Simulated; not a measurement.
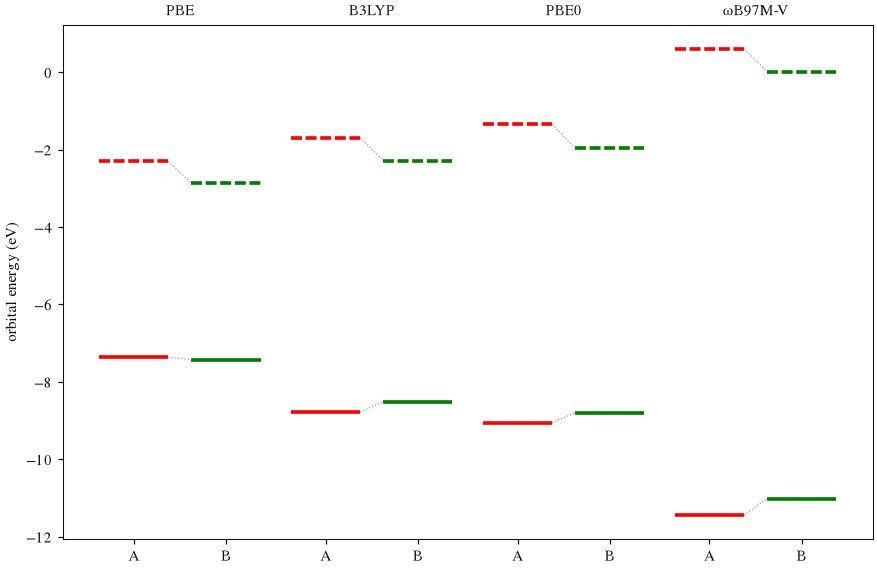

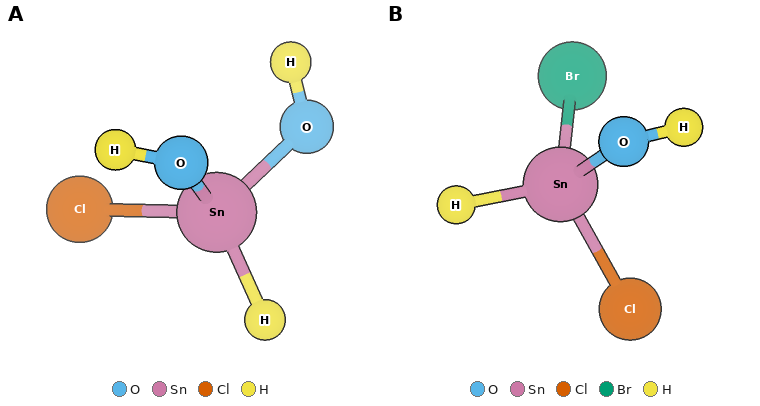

One change: A, SnH₃O₂Cl (SMILES [OH][SnH]([OH])[Cl]), becomes B, SnH₂OBrCl (SMILES [OH][Sn@H]([Cl])[Br]). OH on Sn is replaced by Br. HOMO (solid) and LUMO (dashed) computed in def2-TZVPP at PBE0-D4/def2-TZVP geometries, both minima by their frequencies, gas phase. Empty levels above zero depend strongly on the basis.

What does the change do to HOMO and LUMO?

PBE: the HOMO falls by 0.06 eV, the LUMO falls by 0.56 eV, and the separation goes from 5.05 to 4.55 eV. B3LYP: the HOMO rises by 0.27 eV, the LUMO falls by 0.59 eV, and the separation goes from 7.08 to 6.23 eV. PBE0: the HOMO rises by 0.26 eV, the LUMO falls by 0.62 eV, and the separation goes from 7.71 to 6.83 eV. ωB97M-V: the HOMO rises by 0.42 eV, the LUMO falls by 0.59 eV, and the separation goes from 12.05 to 11.03 eV.

Do the functionals agree on the effect?

Not on every direction; the HOMO shift lies between −0.06 and 0.42 eV and the LUMO shift between −0.62 and −0.56 eV, while the separations themselves differ by up to 7.0 eV between functionals.

Known limits of this run: core potentials past krypton; spin-orbit coupling is left out, and with Sn it can shift these values.
